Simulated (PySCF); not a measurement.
**CH3NO3Si (SMILES N#C[Si](O)(O)O): density, localisation and related maps**

Input

```
{"job": {"kind": "nmr", "xc": "PBE0", "basis": "pcSseg-2"}, "charge": 0, "multiplicity": 1}
O      0.037124     1.326926    -1.158543
Si     0.218729     0.199011     0.008727
O      0.014937     0.866708     1.485862
O      1.685845    -0.510578    -0.102003
C     -1.089099    -1.108065    -0.229938
N     -1.903708    -1.919522    -0.379563
H     -0.787709     1.818804    -1.206257
H      0.108876     0.310453     2.264427
H      1.937980    -0.938511    -0.925029
```

Launched as:

```sh
OMP_NUM_THREADS=1 python cluster_run.py task.json out
```

Geometry: PBE0-D3(BJ)/def2-SVP.

Method: PySCF 2.14.0, PBE0/pcSseg-2, SCF density, gas phase, non-relativistic.

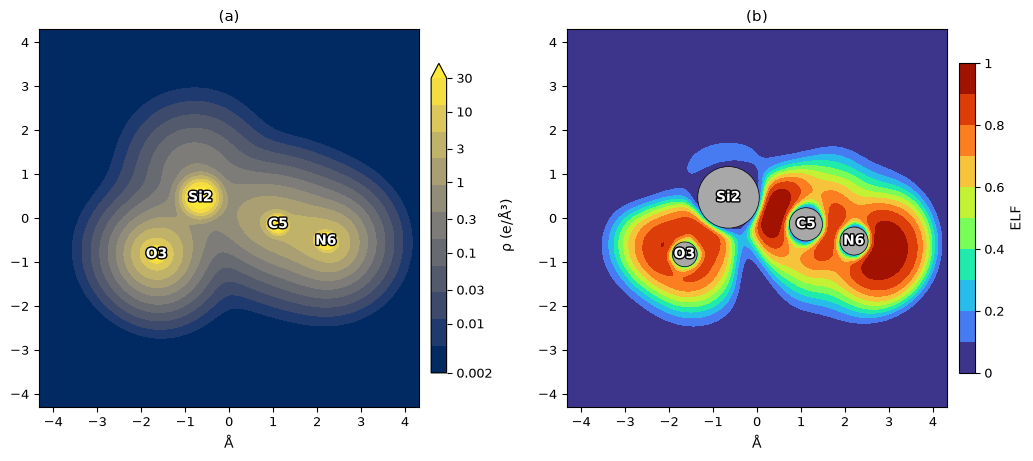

Figure 1. (a) total electron density; (b) electron localisation function on the plane of atoms O3, Si2 and C5. Grey discs cover the atomic cores in the ELF map.

Q: What does the map show?

A:
- Atoms in the plane: Si, O, C and N.
- C–N (1.16 Å): ρ at the midpoint is about 3.7 e/Å³; the ELF peaks at about 0.85 between the atoms; a multiple bond.
- Si–O (1.63 Å): ρ at the midpoint is about 1.2 e/Å³; the ELF peaks at about 0.85 between the atoms, as expected for a polar covalent bond.
- C–Si (1.86 Å): ρ is about 0.94 e/Å³ halfway; the ELF peaks at about 0.95 between the atoms (localised, covalent bonding).
- The ELF also peaks beside N6 and O3, away from the bonds: lone-pair regions.

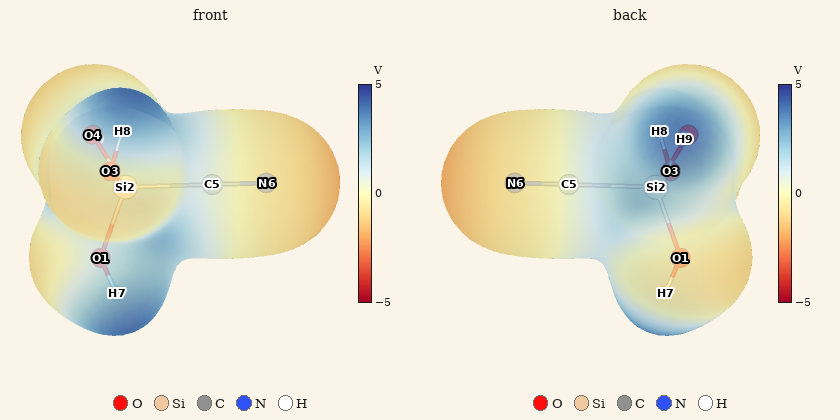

Figure 2. The electrostatic potential painted on the density surface at 0.004 e/bohr³, seen from the front and from behind; the colour scale runs from red (negative) to blue (positive).

Q: Which sites attract a positive test charge, and which a negative one?

A: A positive charge is drawn to the negative regions and a negative charge to the positive ones. The most negative region (about −1.8 V, or −42 kcal/mol for a unit charge) lies over N6, the most positive (about +4.1 V, or +95 kcal/mol for a unit charge) over H7, H8 and H9. N6 is a likely acceptor of a hydrogen bond.

The PBE0/pcSseg-2 NMR shielding run behind this (9 atoms in its input) took 35 s of wall time on one thread of Arm Neoverse V2, with a peak memory of 0.96 GiB. The host was shared with other jobs.
